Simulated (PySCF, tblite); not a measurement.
# C₂H₄ClF: bond homolysis

Aim: compute the bond homolysis of C₂H₄ClF (`FCCCl`).

Computed with tblite 0.8.0 and PySCF 2.14.0 and routines of our own; the level stands in each step. Atoms count from 0.

### 1 The starting structure

8 atoms, charge 0, multiplicity 1; geometry from: start built from the parent or by distance geometry.

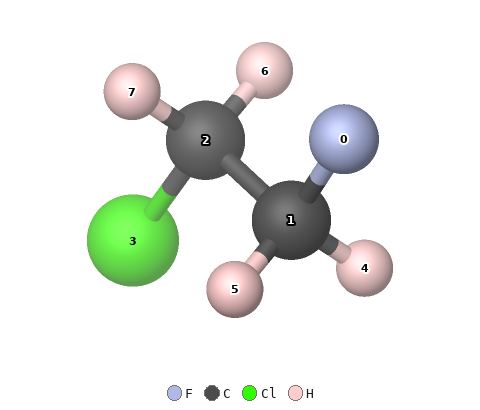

The starting geometry (fluorine light blue, carbon dark grey, chlorine green, hydrogen pink).

### 2 Relaxing the molecule with GFN2-xTB

The job: settings as JSON, then the geometry in Å.

```
{"job": {"kind": "relax", "xc": "GFN2-xTB", "basis": "xTB"}, "charge": 0, "multiplicity": 1}
F     -1.563900    -0.840200     0.207800
C     -0.752200     0.236200     0.034500
C      0.695700    -0.294300    -0.044100
Cl     1.824500     1.066900    -0.273000
H     -1.049200     0.760100    -0.834800
H     -0.882600     0.883500     0.913400
H      0.780900    -0.958400    -0.911200
H      0.964900    -0.835000     0.858200
```

Launch:

```bash
OMP_NUM_THREADS=1 python redox_run.py task.json out
```

One launch serves the whole session: the jobs run in the order shown.

Log:

```text
step      E/eV     max force
  0    -424.38763    1.754
  1    -424.42272    0.233
  2    -424.42466    0.130
  3    -424.42608    0.104
  4    -424.42699    0.107
  5    -424.42765    0.071
  6    -424.42795    0.053
  7    -424.42819    0.053
  8    -424.42842    0.053
  9    -424.42860    0.048
 10    -424.42870    0.044
 11    -424.42880    0.029
 12    -424.42890    0.036
 13    -424.42899    0.031
 14    -424.42904    0.017
 15    -424.42905    0.009
```

The steps of the relaxation:

```tsv
step	energy from step 0 (eV)	largest force (eV/Å)
0	0.0000	1.7539
1	-0.0351	0.2329
2	-0.0370	0.1296
3	-0.0385	0.1037
4	-0.0394	0.1066
5	-0.0400	0.0715
6	-0.0403	0.0533
7	-0.0406	0.0531
8	-0.0408	0.0530
9	-0.0410	0.0484
10	-0.0411	0.0438
11	-0.0412	0.0292
12	-0.0413	0.0360
13	-0.0414	0.0310
14	-0.0414	0.0170
15	-0.0414	0.0085
```

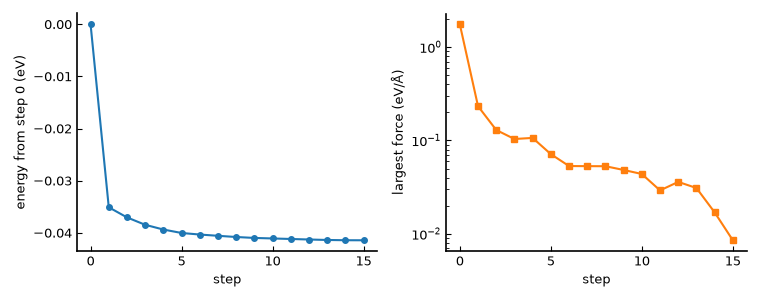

Energy and largest force along the relaxation.

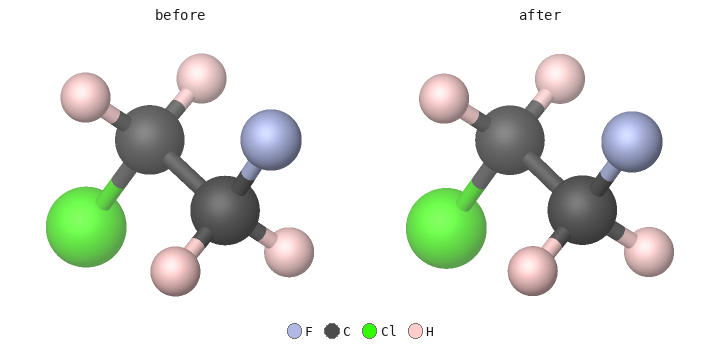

Before and after, at one scale.

Close pairs (by a distance rule), those that changed most:

```tsv
bond	before (Å)	after (Å)	change (Å)
C1–H4	1.058	1.094	+0.037
C1–C2	1.544	1.521	-0.023
F0–C1	1.359	1.371	+0.012
C2–Cl3	1.783	1.777	-0.006
C2–H6	1.096	1.090	-0.005
C1–H5	1.099	1.094	-0.005
C2–H7	1.086	1.090	+0.004
```

The next job starts from the end point, and lists it.

### 3 Vibrational analysis with GFN2-xTB

The job: settings as JSON, then the geometry in Å.

```
{"job": {"kind": "ir", "xc": "GFN2-xTB", "basis": "xTB"}, "charge": 0, "multiplicity": 1}
F     -1.596374    -0.830157     0.208712
C     -0.737511     0.227363     0.051785
C      0.685849    -0.298094    -0.052217
Cl     1.799187     1.070309    -0.266485
H     -1.038001     0.755403    -0.858513
H     -0.861768     0.877049     0.923526
H      0.793979    -0.957375    -0.913644
H      0.972754    -0.825674     0.857706
```

Log:

```text
mode    cm-1     km/mol
  1      94.8     13.28
  2     230.1     10.80
  3     368.2     13.22
  4     764.9      9.17
  5     792.6      1.92
  6    1013.3      0.98
  7    1035.6     60.58
  8    1062.6     40.14
  9    1153.4      5.48
 10    1221.0      2.23
 11    1233.2      0.13
 12    1317.6      1.46
 13    1435.6      4.60
 14    1447.9      0.23
 15    2955.3     10.10
 16    2959.3     19.64
 17    2990.0      2.67
 18    2991.2      2.49
ZPE 149.932  H(298)-E 164.942  G(298)-E 76.036 kJ/mol  S 298.19 J/(mol K)
```

Which atoms move in the most intense modes:

```tsv
cm⁻¹	km/mol	atoms
95	13.3	F0 25 %, C1 22 %, C2 21 %
230	10.8	C2 28 %, C1 21 %, Cl3 21 %, F0 17 %
368	13.2	F0 49 %, Cl3 32 %, C1 14 %
765	9.2	C2 65 %, Cl3 19 %
1036	60.6	C1 50 %, F0 32 %, C2 12 %
1063	40.1	C1 43 %, C2 30 %
2955	10.1	H4 58 %, H5 29 %
2959	19.6	H5 61 %, H4 31 %
```

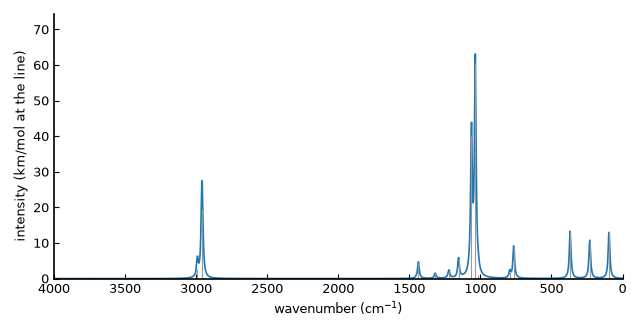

The infrared spectrum from these modes, unscaled. Lines are broadened to a width of 14 cm⁻¹ (Lorentzian).

### 4 Optimising the geometry at PBE0-D3(BJ)/def2-SVP

The job, as its differences from that of step 3:

```diff
@@ -1,2 +1,2 @@
-{"job": {"kind": "ir", "xc": "GFN2-xTB", "basis": "xTB"}, "charge": 0, "multiplicity": 1}
+{"job": {"xc": "PBE0", "basis": "def2-SVP", "d3": "d3bj", "grid": 1, "kind": "geom"}, "charge": 0, "multiplicity": 1}
 F     -1.596374    -0.830157     0.208712
```

Log:

```text
step   0  E = -638.03543042  max force = 0.010658
step   1  E = -638.03610283  max force = 0.002215
step   2  E = -638.03613198  max force = 0.000187
step   3  E = -638.03614713  max force = 0.001030
step   4  E = -638.03615327  max force = 0.000364
optimisation converged
```

Wall time 12 s (1 thread of Intel Xeon at 2.70GHz, shared host).

Along the way:

```tsv
step	energy from step 0 (eV)	largest force component (eV/Å)
0	0.0000	0.5481
1	-0.0183	0.1139
2	-0.0191	0.0096
3	-0.0195	0.0530
4	-0.0197	0.0187
```

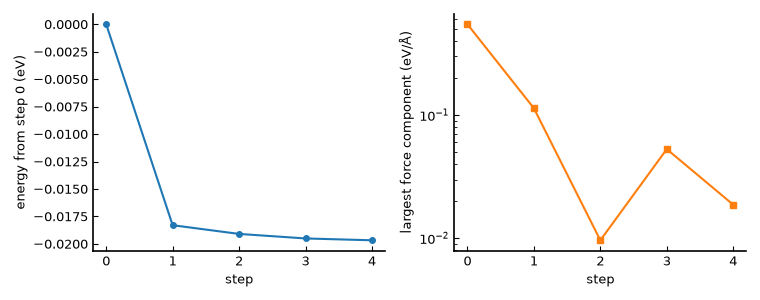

Energy and force, step by step.

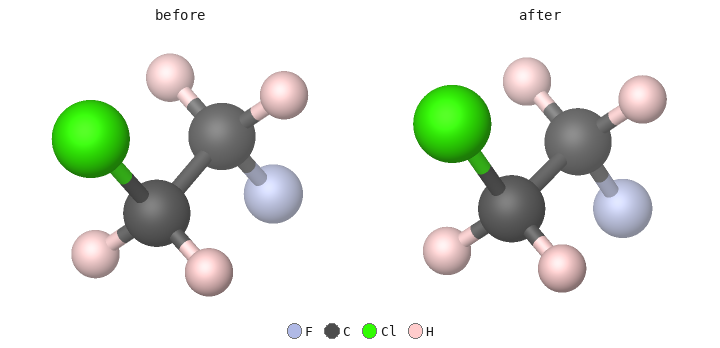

Before and after, at one scale.

Distances of close pairs at the start and the end, largest changes first:

```tsv
bond	before (Å)	after (Å)	change (Å)
C1–C2	1.521	1.512	-0.009
C1–H5	1.094	1.103	+0.008
C2–H6	1.090	1.098	+0.008
C2–H7	1.090	1.098	+0.008
C1–H4	1.094	1.102	+0.008
C2–Cl3	1.777	1.779	+0.002
F0–C1	1.371	1.370	-0.002
```

The next job starts from the end point, and lists it.

```tsv
at the end point	value
point group (found at 0.08 Å tolerance)	Cs
rotational constants (GHz, main isotopes)	30.251, 2.410, 2.298
dipole moment (D)	0.09
```

### 5 Harmonic vibrations (C₂H₄ClF): PBE0-D3(BJ)/def2-SVP

The job: settings as JSON, then the geometry in Å.

```
{"job": {"xc": "PBE0", "basis": "def2-SVP", "d3": "d3bj", "grid": 2, "kind": "hessian"}, "charge": 0, "multiplicity": 1}
F     -1.496298    -0.988281     0.251272
C     -0.758143     0.151412     0.072848
C      0.697378    -0.230818    -0.071721
Cl     1.680993     1.234312    -0.298617
H     -1.108973     0.676732    -0.830676
H     -0.896264     0.815505     0.942024
H      0.845105    -0.884321    -0.942008
H      1.053732    -0.751388     0.827329
```

Log:

```text
coarse grid: 7368 points
cycle   1  E = -637.9286126592  dE =  2.571e-01  |g| = 4.553e-01  |ddm| = 2.658e+00
cycle   2  E = -637.9015590268  dE =  2.705e-02  |g| = 6.178e-01  |ddm| = 8.996e-01
cycle   3  E = -637.9654529058  dE = -6.389e-02  |g| = 4.469e-02  |ddm| = 5.204e-01
cycle   4  E = -637.9658670233  dE = -4.141e-04  |g| = 9.815e-03  |ddm| = 5.712e-02
cycle   5  E = -637.9658909537  dE = -2.393e-05  |g| = 1.960e-03  |ddm| = 1.453e-02
cycle   6  E = -637.9658916526  dE = -6.989e-07  |g| = 7.717e-04  |ddm| = 2.175e-03
final grid: 67256 points
cycle   7  E = -638.0360914241  dE = -1.380e-05  |g| = 6.474e-03  |ddm| = 1.490e-02
cycle   8  E = -638.0360843423  dE =  7.082e-06  |g| = 8.789e-03  |ddm| = 1.205e-02
cycle   9  E = -638.0361011428  dE = -1.680e-05  |g| = 6.363e-04  |ddm| = 6.957e-03
cycle  10  E = -638.0361012259  dE = -8.302e-08  |g| = 9.928e-05  |ddm| = 8.014e-04
cycle  11  E = -638.0361012273  dE = -1.472e-09  |g| = 3.722e-05  |ddm| = 1.179e-04
cycle  12  E = -638.0361012276  dE = -3.139e-10  |g| = 9.277e-06  |ddm| = 5.647e-05
cycle  13  E = -638.0361012277  dE = -1.569e-11  |g| = 2.718e-06  |ddm| = 1.058e-05
converged SCF energy = -638.0361012277

mode    cm-1
  1     135.0
  2     242.2
  3     394.0
  4     799.2
  5     808.6
  6    1052.3
  7    1098.0
  8    1127.1
  9    1218.7
 10    1268.7
 11    1292.2
 12    1422.8
 13    1475.9
 14    1501.7
 15    3073.2
 16    3113.4
 17    3137.3
 18    3190.4
ZPE 157.613  H(298)-E 172.180  G(298)-E 84.186 kJ/mol  S 295.14 J/(mol K)
```

Wall time 1.7 min (1 thread of Intel Xeon at 2.70GHz, shared host); peak memory 1.3 GiB.

Zero-point energy 157.61 kJ/mol (xTB gave 149.93).

### 6 Single point (C₂H₄ClF): PBE0-D3(BJ)/def2-TZVP

Geometry: PBE0-D3(BJ)/def2-SVP.

The job, as its differences from that of step 5:

```diff
@@ -1,2 +1,2 @@
-{"job": {"xc": "PBE0", "basis": "def2-SVP", "d3": "d3bj", "grid": 2, "kind": "hessian"}, "charge": 0, "multiplicity": 1}
+{"job": {"kind": "sp", "xc": "PBE0", "basis": "def2-TZVP", "d3": "d3bj", "grid": 2}, "charge": 0, "multiplicity": 1}
 F     -1.496298    -0.988281     0.251272
```

Log:

```text
coarse grid: 7368 points
cycle   1  E = -638.3729210703  dE =  2.799e-01  |g| = 4.434e-01  |ddm| = 1.957e+00
cycle   2  E = -638.3445354322  dE =  2.839e-02  |g| = 6.395e-01  |ddm| = 6.462e-01
cycle   3  E = -638.4054534024  dE = -6.092e-02  |g| = 4.901e-02  |ddm| = 3.746e-01
cycle   4  E = -638.4058844347  dE = -4.310e-04  |g| = 1.739e-02  |ddm| = 5.454e-02
cycle   5  E = -638.4059444062  dE = -5.997e-05  |g| = 2.466e-03  |ddm| = 1.745e-02
cycle   6  E = -638.4059453567  dE = -9.505e-07  |g| = 6.820e-04  |ddm| = 2.261e-03
final grid: 67256 points
cycle   7  E = -638.4062813728  dE = -4.161e-05  |g| = 6.016e-03  |ddm| = 2.654e-02
cycle   8  E = -638.4062771550  dE =  4.218e-06  |g| = 7.470e-03  |ddm| = 8.064e-03
cycle   9  E = -638.4062885697  dE = -1.141e-05  |g| = 1.134e-03  |ddm| = 4.466e-03
cycle  10  E = -638.4062887660  dE = -1.963e-07  |g| = 1.752e-04  |ddm| = 8.426e-04
cycle  11  E = -638.4062887704  dE = -4.400e-09  |g| = 6.018e-05  |ddm| = 1.433e-04
converged SCF energy = -638.4062887704
```

It took 5.8 s on 1 thread of Intel Xeon at 2.70GHz, shared host; peak memory 0.6 GiB.

### 7 Relaxing the molecule with GFN2-xTB

This step treats C₂H₃ClF radical, labelled `FC[CH]Cl` (the label fixes atoms and charge, not where charge and spin sit).

The job: settings as JSON, then the geometry in Å.

```
{"job": {"kind": "relax", "xc": "GFN2-xTB", "basis": "xTB"}, "charge": 0, "multiplicity": 2}
F     -1.480100    -0.994400     0.246000
C     -0.768900     0.160100     0.049800
C      0.714800    -0.238400    -0.068500
Cl     1.678500     1.248900    -0.319200
H     -1.112200     0.672900    -0.819300
H     -0.907300     0.813800     0.933200
H      1.054200    -0.745600     0.816300
```

Log:

```text
step      E/eV     max force
  0    -408.17037    2.781
  1    -408.32101    1.622
  2    -408.39186    0.806
  3    -408.41452    0.519
  4    -408.44407    0.478
  5    -408.46209    0.587
  6    -408.47725    0.538
  7    -408.48789    0.393
  8    -408.49863    0.348
  9    -408.50693    0.304
 10    -408.51212    0.211
 11    -408.51453    0.112
 12    -408.51574    0.107
 13    -408.51674    0.093
 14    -408.51750    0.070
 15    -408.51785    0.058
 16    -408.51801    0.047
 17    -408.51818    0.047
 18    -408.51834    0.039
 19    -408.51843    0.021
 20    -408.51845    0.009
```

Relaxation path:

```tsv
step	energy from step 0 (eV)	largest force (eV/Å)
0	0.0000	2.7813
1	-0.1506	1.6221
2	-0.2215	0.8059
3	-0.2441	0.5185
4	-0.2737	0.4780
5	-0.2917	0.5868
6	-0.3069	0.5377
7	-0.3175	0.3932
8	-0.3283	0.3480
9	-0.3366	0.3040
10	-0.3417	0.2111
11	-0.3442	0.1115
12	-0.3454	0.1074
13	-0.3464	0.0932
14	-0.3471	0.0699
15	-0.3475	0.0579
16	-0.3476	0.0472
17	-0.3478	0.0468
18	-0.3480	0.0387
19	-0.3481	0.0208
20	-0.3481	0.0090
```

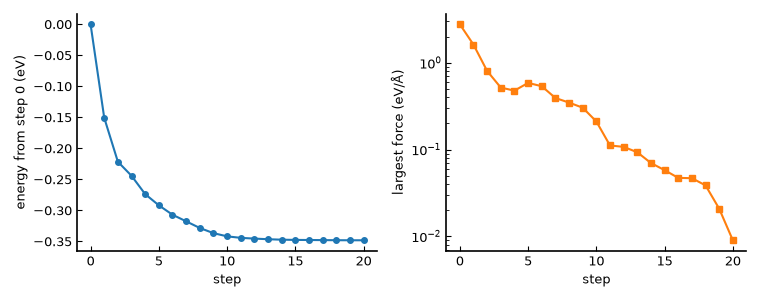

Energy and largest force along the relaxation.

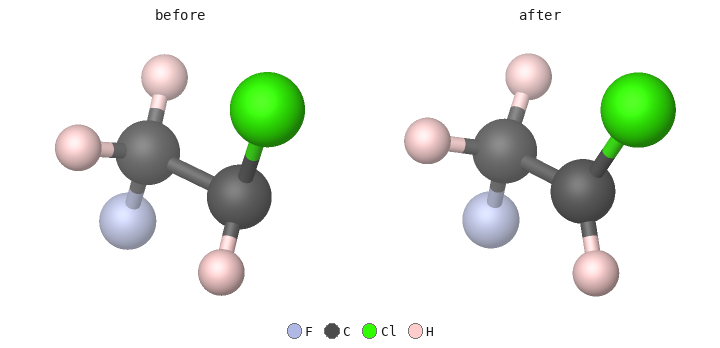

The geometry before (left) and after (right).

Close pairs (by a distance rule), those that changed most:

```tsv
bond	before (Å)	after (Å)	change (Å)
C2–Cl3	1.790	1.685	-0.105
C1–C2	1.541	1.478	-0.063
C1–H4	1.066	1.098	+0.033
C1–H5	1.108	1.105	-0.002
C2–H6	1.075	1.073	-0.002
F0–C1	1.370	1.371	+0.001
```

The next job starts from the end point, and lists it.

### 8 Harmonic vibrations with GFN2-xTB

The job: settings as JSON, then the geometry in Å.

```
{"job": {"kind": "ir", "xc": "GFN2-xTB", "basis": "xTB"}, "charge": 0, "multiplicity": 2}
F     -1.429240    -0.996092     0.242653
C     -0.759501     0.192939     0.106890
C      0.699392    -0.040160     0.143530
Cl     1.742657     1.159495    -0.413919
H     -1.078138     0.643065    -0.843122
H     -1.114826     0.835039     0.933469
H      1.118748    -0.877002     0.668802
```

Log:

```text
mode    cm-1     km/mol
  1      20.8      6.02
  2     201.4     33.78
  3     276.4     27.63
  4     381.4      7.01
  5     842.7      5.63
  6     931.2      3.31
  7    1025.9     93.90
  8    1105.3      6.51
  9    1155.3      1.51
 10    1205.2      8.40
 11    1307.7      0.68
 12    1414.3      7.96
 13    2790.0     13.39
 14    2896.4     16.16
 15    3135.0      0.25
ZPE 111.786  H(298)-E 128.164  G(298)-E 34.547 kJ/mol  S 314.00 J/(mol K)
```

The strongest bands and the atoms that carry them (share of the mass-weighted mode):

```tsv
cm⁻¹	km/mol	atoms
201	33.8	H6 52 %, C2 23 %
276	27.6	C2 30 %, H6 27 %, C1 14 %, Cl3 11 %
381	7.0	F0 49 %, Cl3 33 %, C1 12 %
1026	93.9	C1 51 %, F0 38 %
1205	8.4	H5 46 %, C2 27 %, H6 21 %
1414	8.0	H4 48 %, H5 45 %
2790	13.4	H5 91 %
2896	16.2	H4 92 %
```

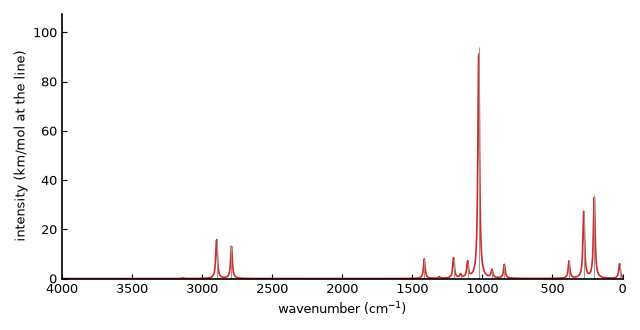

The infrared spectrum from these modes, unscaled. Lines are broadened to a width of 14 cm⁻¹ (Lorentzian).

### 9 Optimising the geometry at PBE0-D3(BJ)/def2-SVP

This step treats C₂H₃ClF radical, labelled `FC[CH]Cl` (the label fixes atoms and charge, not where charge and spin sit).

The job, as its differences from that of step 8:

```diff
@@ -1,2 +1,2 @@
-{"job": {"kind": "ir", "xc": "GFN2-xTB", "basis": "xTB"}, "charge": 0, "multiplicity": 2}
+{"job": {"xc": "PBE0", "basis": "def2-SVP", "d3": "d3bj", "grid": 1, "kind": "geom"}, "charge": 0, "multiplicity": 2}
 F     -1.429240    -0.996092     0.242653
```

Log:

```text
step   0  E = -637.37252863  max force = 0.009904
step   1  E = -637.37355998  max force = 0.001566
step   2  E = -637.37355047  max force = 0.001892
step   3  E = -637.37361482  max force = 0.000461
step   4  E = -637.37362042  max force = 0.000291
optimisation converged
```

Run time: 18 s. Hardware: 1 thread of Intel Xeon at 2.70GHz, shared host.

The steps of the relaxation:

```tsv
step	energy from step 0 (eV)	largest force component (eV/Å)
0	0.0000	0.5093
1	-0.0281	0.0805
2	-0.0278	0.0973
3	-0.0296	0.0237
4	-0.0297	0.0150
```

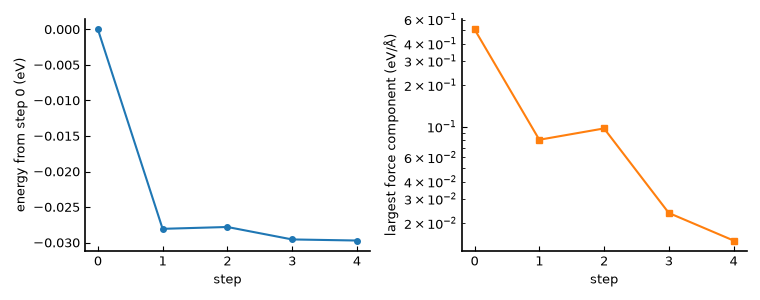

Energy and largest force along the relaxation.

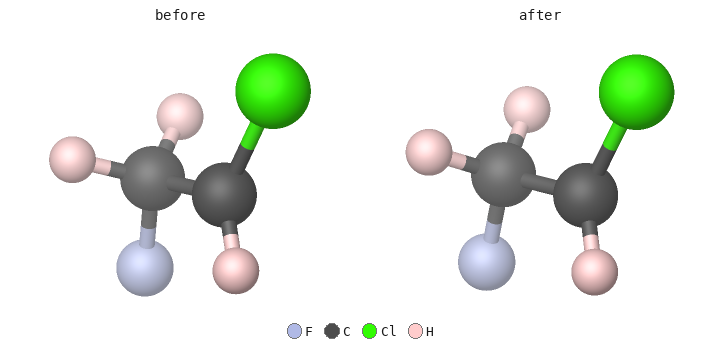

The geometry before (left) and after (right).

Close pairs (by a distance rule), those that changed most:

```tsv
bond	before (Å)	after (Å)	change (Å)
C2–Cl3	1.685	1.704	+0.019
C2–H6	1.073	1.092	+0.019
C1–H4	1.098	1.106	+0.007
C1–C2	1.478	1.483	+0.005
C1–H5	1.105	1.110	+0.005
F0–C1	1.371	1.367	-0.004
```

The end geometry stands in the next job.

```tsv
at the end point	value
point group (found at 0.08 Å tolerance)	C1
rotational constants (GHz, main isotopes)	37.078, 2.422, 2.319
dipole moment (D)	0.89
⟨S²⟩	0.755
```

### 10 Harmonic vibrations (C₂H₃ClF radical, FC[CH]Cl): PBE0-D3(BJ)/def2-SVP

The job: settings as JSON, then the geometry in Å.

```
{"job": {"xc": "PBE0", "basis": "def2-SVP", "d3": "d3bj", "grid": 2, "kind": "hessian"}, "charge": 0, "multiplicity": 2}
F     -1.508714    -0.904045     0.354633
C     -0.766515     0.224670     0.145282
C      0.668773    -0.133897     0.037380
Cl     1.751696     1.056553    -0.522053
H     -1.105197     0.731510    -0.777367
H     -0.947424     0.922685     0.989771
H      1.094861    -0.962420     0.607655
```

Log:

```text
coarse grid: 6744 points
cycle   1  E = -637.2638665259  dE =  3.385e-01  |g| = 3.225e-01  |ddm| = 1.895e+00
cycle   2  E = -637.2364660143  dE =  2.740e-02  |g| = 4.448e-01  |ddm| = 6.196e-01
cycle   3  E = -637.3027053290  dE = -6.624e-02  |g| = 2.753e-02  |ddm| = 3.659e-01
cycle   4  E = -637.3031075921  dE = -4.023e-04  |g| = 9.253e-03  |ddm| = 3.639e-02
cycle   5  E = -637.3031657286  dE = -5.814e-05  |g| = 5.216e-03  |ddm| = 1.475e-02
cycle   6  E = -637.3031821295  dE = -1.640e-05  |g| = 1.650e-03  |ddm| = 7.940e-03
cycle   7  E = -637.3031844753  dE = -2.346e-06  |g| = 5.872e-04  |ddm| = 3.030e-03
final grid: 61888 points
cycle   8  E = -637.3735503293  dE = -1.443e-05  |g| = 3.899e-03  |ddm| = 8.996e-03
cycle   9  E = -637.3735468864  dE =  3.443e-06  |g| = 5.117e-03  |ddm| = 7.058e-03
cycle  10  E = -637.3735568865  dE = -1.000e-05  |g| = 4.599e-04  |ddm| = 3.784e-03
cycle  11  E = -637.3735569738  dE = -8.729e-08  |g| = 7.867e-05  |ddm| = 5.565e-04
cycle  12  E = -637.3735569769  dE = -3.109e-09  |g| = 3.535e-05  |ddm| = 1.026e-04
cycle  13  E = -637.3735569777  dE = -8.511e-10  |g| = 1.329e-05  |ddm| = 5.447e-05
cycle  14  E = -637.3735569778  dE = -1.343e-10  |g| = 6.374e-06  |ddm| = 2.389e-05
cycle  15  E = -637.3735569779  dE = -2.944e-11  |g| = 1.843e-06  |ddm| = 1.097e-05
converged SCF energy = -637.3735569779

mode    cm-1
  1      77.3
  2     244.7
  3     403.3
  4     417.1
  5     879.7
  6     978.5
  7    1122.8
  8    1130.6
  9    1224.0
 10    1264.4
 11    1422.1
 12    1473.0
 13    2992.5
 14    3070.7
 15    3242.3
ZPE 119.285  H(298)-E 134.599  G(298)-E 43.821 kJ/mol  S 304.47 J/(mol K)
```

Wall time 2.4 min (1 thread of Intel Xeon at 2.70GHz, shared host); peak memory 1.2 GiB.

Zero-point energy 119.28 kJ/mol (xTB gave 111.79).

(Continued in part 2 of 4.)
